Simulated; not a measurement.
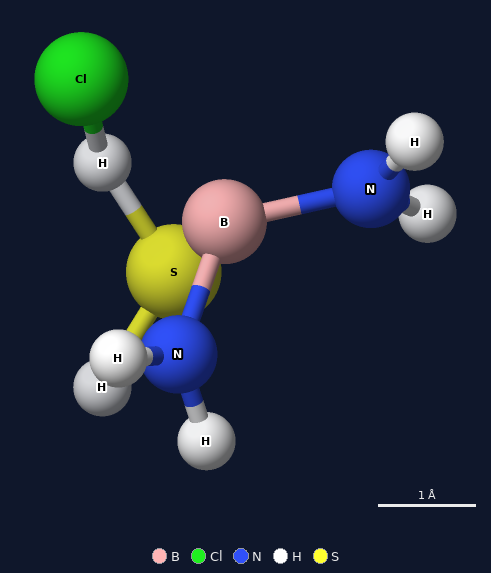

The structure as given in the input (ball-and-stick view, seen at a tilt). Bond lengths as drawn: B–N 1.55 Å, Cl–H 1.34 Å, H–N 1.06 Å and H–S 1.38 to 1.40 Å.

# Geometry relaxation, with input and output: BN₂H₆SCl (part 1 of 2)

- system: BN₂H₆SCl
- method: RKS PBE0-D4/def2-SVP

The input holds or restrains some coordinates. It belongs to a series of runs on one base structure; here: pulled along the bonds that form and break, towards end B.

### The input
```yaml
crystal:
  periodic: [false, false, false]
  atoms:
    - { symbol: B, position_ang: [0.0, 0.0, 0.0] }
    - { symbol: Cl, position_ang: [0.0, 0.0, 2.21] }
    - { symbol: "N", position_ang: [1.3423, 0.0, -0.775] }
    - { symbol: H, position_ang: [1.8089, -0.9179, -1.0268] }
    - { symbol: H, position_ang: [1.7937, 0.9179, -1.0532] }
    - { symbol: "N", position_ang: [-1.3423, 0.0, -0.775] }
    - { symbol: H, position_ang: [-2.0112, -0.8164, -0.6764] }
    - { symbol: H, position_ang: [-1.5914, 0.8164, -1.4036] }
    - { symbol: S, position_ang: [-0.2739, 2.0601, 0.6906] }
    - { symbol: H, position_ang: [-1.575, 2.4834, 0.394] }
    - { symbol: H, position_ang: [-0.1696, 1.2759, 1.8263] }
basis:
  gaussian: { orbitals: def2-SVP }
hamiltonian:
  xc: pbe0
  dispersion: d4
relax:
  f_tol: 0.15
  max_steps: 25
  restrain:
    - { distance: [0, 8], at: 1.89, k: 30.0 }
    - { distance: [10, 1], at: 1.37, k: 30.0 }
    - { distance: [0, 1], at: 3.06, k: 30.0 }
    - { distance: [10, 8], at: 2.6, k: 30.0 }
output:
  orbitals: {}
```

Command:
```bash
dft run input.yaml --threads 4 --pin off --max-ram 5120MiB --backend cpu --events-out ev --progress --plain --runs-dir out
```

### The program's output
```
The last accepted step is kept in [file] (removed where the run ends without a failure and the disk answers)
Engine: dft, aarch64-unknown-linux-gnu
Functional definition: PBE0
  parameter a = 0.25
  parameter kappa = 0.804
  parameter beta = 0.06672455060314922
  exchange = (1 - a)*pbe_x(kappa = kappa, mu = beta*pi^2/3) + a*exact_x
  correlation = pbe_c(beta = beta)
1172 factors; integrals over basis functions are off by at most 3.2e-4 eV
mean field evaluation 1: about -27079.6409 eV, gradient 6.4e1 eV
mean field evaluation 2: about -27064.7968 eV, gradient 9.8e1 eV
mean field evaluation 4: about -27088.0253 eV, gradient 4.5e0 eV
mean field evaluation 8: about -27088.1280 eV, gradient 4.3e-1 eV
mean field evaluation 16: about -27088.1286 eV, gradient 9.6e-5 eV
mean field -27088.12857749 eV, -995.4703642298 hartree, gradient 6.0e-5 eV, S^2 0.000000; 0 other end points of the search recorded, 0 dependent functions left out
the calculation of the forces begins
reference -27088.12860367 eV, -995.4703651919 hartree; 29, 29 occupied and 79, 79 virtual orbitals, 1172 factors
relax step   1: F+E_penalty+E_count = -27088.36347062 eV  Δ(F+E_penalty+E_count) = +0.000e0 eV  max|allowed force component| = 7.179e0 eV/Å  E_restraint = 34.37518890 eV  max|allowed force component, restraints' pulls added| = 3.722e1 eV/Å  Δτ_max = 0.0000 Å  (30 SCF iters, accepted)
  distance B 0 - S 8 = 2.1900 Å
  distance H 10 - Cl 1 = 1.3431 Å
  distance B 0 - Cl 1 = 2.2100 Å
  distance H 10 - S 8 = 1.3841 Å
these checks for a lower state are left out or cut short: starts, cluster_reference, orbital_swaps, neighbouring_geometries, increment
1172 factors; integrals over basis functions are off by at most 4.1e-4 eV
mean field -27090.04113412 eV, -995.5406493895 hartree, gradient 1.2e-5 eV, S^2 0.000000; 0 other end points of the search recorded, 0 dependent functions left out
[... from here on the field's lines of each further geometry are left out, up to the last ...]
relax step   2: F+E_penalty+E_count = -27090.26996610 eV  Δ(F+E_penalty+E_count) = -1.906e0 eV  max|allowed force component| = 3.347e0 eV/Å  E_restraint = 16.65944963 eV  max|allowed force component, restraints' pulls added| = 2.499e1 eV/Å  Δτ_max = 0.1954 Å  (36 SCF iters, accepted)
relax step   3: F+E_penalty+E_count = -27091.16914265 eV  Δ(F+E_penalty+E_count) = -8.992e-1 eV  max|allowed force component| = 2.655e0 eV/Å  E_restraint = 5.56702442 eV  max|allowed force component, restraints' pulls added| = 1.478e1 eV/Å  Δτ_max = 0.1907 Å  (30 SCF iters, accepted)
relax step   4: F+E_penalty+E_count = -27091.79144097 eV  Δ(F+E_penalty+E_count) = -6.223e-1 eV  max|allowed force component| = 1.066e0 eV/Å  E_restraint = 0.48019559 eV  max|allowed force component, restraints' pulls added| = 4.076e0 eV/Å  Δτ_max = 0.1961 Å  (29 SCF iters, accepted)
relax step   5: F+E_penalty+E_count = -27092.37438833 eV  Δ(F+E_penalty+E_count) = -5.829e-1 eV  max|allowed force component| = 1.677e0 eV/Å  E_restraint = 0.01974019 eV  max|allowed force component, restraints' pulls added| = 1.510e0 eV/Å  Δτ_max = 0.1991 Å  (28 SCF iters, accepted)
relax step   6: F+E_penalty+E_count = -27092.80406303 eV  Δ(F+E_penalty+E_count) = -4.297e-1 eV  max|allowed force component| = 1.192e0 eV/Å  E_restraint = 0.02299151 eV  max|allowed force component, restraints' pulls added| = 9.345e-1 eV/Å  Δτ_max = 0.1948 Å  (29 SCF iters, accepted)
relax step   7: F+E_penalty+E_count = -27093.08878875 eV  Δ(F+E_penalty+E_count) = -2.847e-1 eV  max|allowed force component| = 9.005e-1 eV/Å  E_restraint = 0.02949442 eV  max|allowed force component, restraints' pulls added| = 6.463e-1 eV/Å  Δτ_max = 0.1947 Å  (28 SCF iters, accepted)
relax step   8: F+E_penalty+E_count = -27093.20227404 eV  Δ(F+E_penalty+E_count) = -1.135e-1 eV  max|allowed force component| = 1.040e0 eV/Å  E_restraint = 0.02136523 eV  max|allowed force component, restraints' pulls added| = 9.250e-1 eV/Å  Δτ_max = 0.1950 Å  (29 SCF iters, accepted)
relax step   9: F+E_penalty+E_count = -27093.24500070 eV  Δ(F+E_penalty+E_count) = -4.273e-2 eV  max|allowed force component| = 9.567e-1 eV/Å  E_restraint = 0.02313545 eV  max|allowed force component, restraints' pulls added| = 3.209e-1 eV/Å  Δτ_max = 0.2000 Å  (28 SCF iters, accepted)
the calculation of the forces begins
reference -27093.03602979 eV, -995.6507097753 hartree; 29, 29 occupied and 79, 79 virtual orbitals, 1172 factors
relax step  10: F+E_penalty+E_count = -27093.25964887 eV  Δ(F+E_penalty+E_count) = -1.465e-2 eV  max|allowed force component| = 8.842e-1 eV/Å  E_restraint = 0.02705193 eV  max|allowed force component, restraints' pulls added| = 1.040e-1 eV/Å  Δτ_max = 0.1205 Å  (30 SCF iters, accepted)
  distance B 0 - S 8 = 1.8817 Å
  distance H 10 - Cl 1 = 1.3324 Å
  distance B 0 - Cl 1 = 3.0752 Å
  distance H 10 - S 8 = 2.5906 Å
1172 factors; integrals over basis functions are off by at most 4.0e-4 eV
mean field evaluation 96: about -27093.0360 eV, gradient 1.0e-3 eV
```

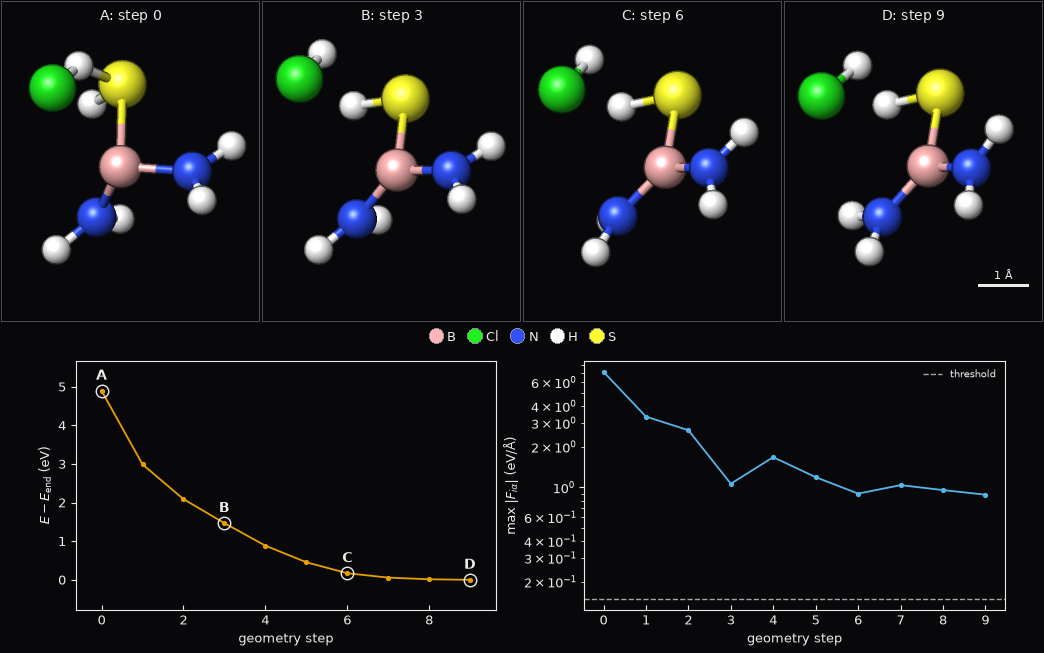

Frames of the restrained relaxation (ball-and-stick view, seen at a tilt) above the curves, on which the letters mark them (the first geometry is step 0 here and step 1 in the log).

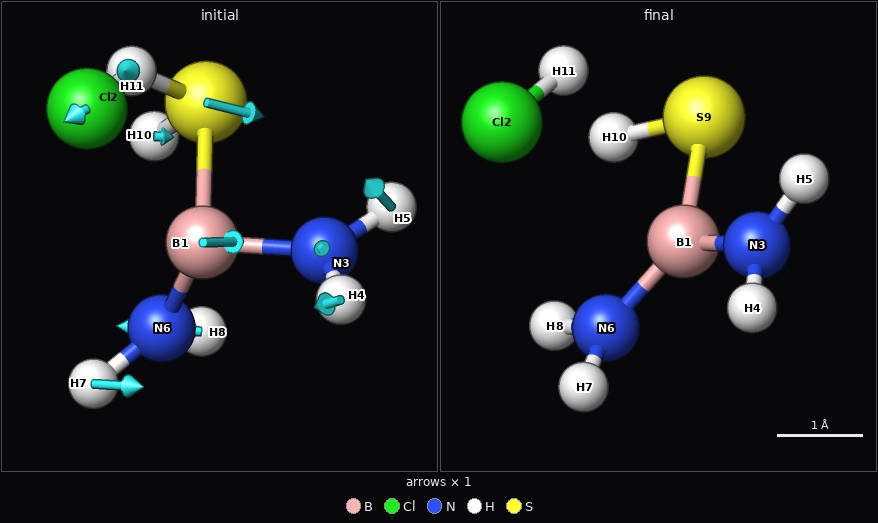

Before (left) and after (right) the restrained relaxation, at one scale (ball-and-stick view, seen at a tilt). The teal arrows give the displacements, at true length. H8 moves most after the best rigid fit: 1.03 Å. Largest moves by element: H 1.03 Å, B 0.90 Å, S 0.86 Å, Cl 0.40 Å, N 0.22 Å. Distances before and after: S9–H11 1.384 → 2.591 Å, B1–S9 2.190 → 1.882 Å, B1–N3 1.550 → 1.409 Å, N3–H4 1.060 → 1.011 Å. Bonds break: S9–H11 (1.38 → 2.59 Å). Among the angles that change: N6–B1–S9 92.8° → 120.8°, B1–S9–H10 109.5° → 96.8°, N3–B1–S9 105.4° → 115.3°. After 9 geometry steps the energy has fallen by 4.896 eV. Largest force component: 7.2 eV/Å at the start, 0.88 eV/Å at the end. (Atoms are counted from 1 in the order of the input.)

```
mean field -27093.03600476 eV, -995.6507088556 hartree, gradient 1.2e-5 eV, S^2 0.000000; 1 other end points of the search recorded, 0 dependent functions left out
the calculation of the forces begins
reference -27093.03602979 eV, -995.6507097753 hartree; 29, 29 occupied and 79, 79 virtual orbitals, 1172 factors
Total energy: -27093.25967390 eV, -995.6589285448 hartree
Atom 0 at    -0.090103     0.699341    -0.544659 Å, force     0.048510     0.419656    -0.311726 eV/Å
Atom 1 at    -0.142715    -0.307819     2.360469 Å, force     0.142335     0.876689     0.160970 eV/Å
Atom 2 at     1.187399     0.135397    -0.732261 Å, force     0.032481    -0.020308     0.005246 eV/Å
Atom 3 at     1.305775    -0.836337    -0.983097 Å, force     0.036871     0.010898     0.023528 eV/Å
Atom 4 at     2.039231     0.579482    -0.420173 Å, force    -0.048598    -0.021381    -0.036385 eV/Å
Atom 5 at    -1.293344     0.016211    -0.808807 Å, force    -0.032968     0.011928    -0.020818 eV/Å
Atom 6 at    -1.315017    -0.989693    -0.903963 Å, force    -0.022051    -0.005384    -0.013768 eV/Å
Atom 7 at    -2.206883     0.425782    -0.689030 Å, force     0.016465    -0.002353     0.003847 eV/Å
Atom 8 at    -0.101646     2.515904    -0.053977 Å, force    -0.088133    -0.397441     0.138575 eV/Å
Atom 9 at    -1.431465     2.612591     0.166845 Å, force     0.071321     0.011861    -0.009906 eV/Å
Atom 10 at     0.030267     0.968541     2.019554 Å, force    -0.156234    -0.884165     0.060436 eV/Å
Dipole moment:    -0.141242    -0.264223    -0.167417 e Å
```

### Trajectory as extended XYZ (Å, eV, eV/Å), 10 frames, from step=1 to step=10
```
11
Properties=species:S:1:pos:R:3:forces:R:3 step=1 energy=-27088.36347
B     0.0000    0.0000    0.0000   -0.3303   3.9233  -3.5826
Cl    0.0000    0.0000    2.2100    1.0817  -7.1792   1.8926
N     1.3423    0.0000   -0.7750   -1.1863  -0.7538   1.4915
H     1.8089   -0.9179   -1.0268   -0.6815   1.9413   0.2903
H     1.7937    0.9179   -1.0532   -0.6444  -1.9129   0.7836
N    -1.3423    0.0000   -0.7750    0.2022  -2.3438   1.3976
H    -2.0112   -0.8164   -0.6764    0.9794   1.7416  -0.5987
H    -1.5914    0.8164   -1.4036    0.5017  -1.8168   1.2684
S    -0.2739    2.0601    0.6906    0.0929   4.8816  -4.4515
H    -1.5750    2.4834    0.3940    1.0029  -0.7246   0.3138
H    -0.1696    1.2759    1.8263   -1.0182   2.2433   1.1950
```

Cost: the PBE0-D4/def2-SVP relaxation behind this (11 atoms in its input) took 19 s of wall time on 4 threads of Arm Neoverse V1, with a peak memory of 0.25 GiB. The host was shared, and the program was a development build.
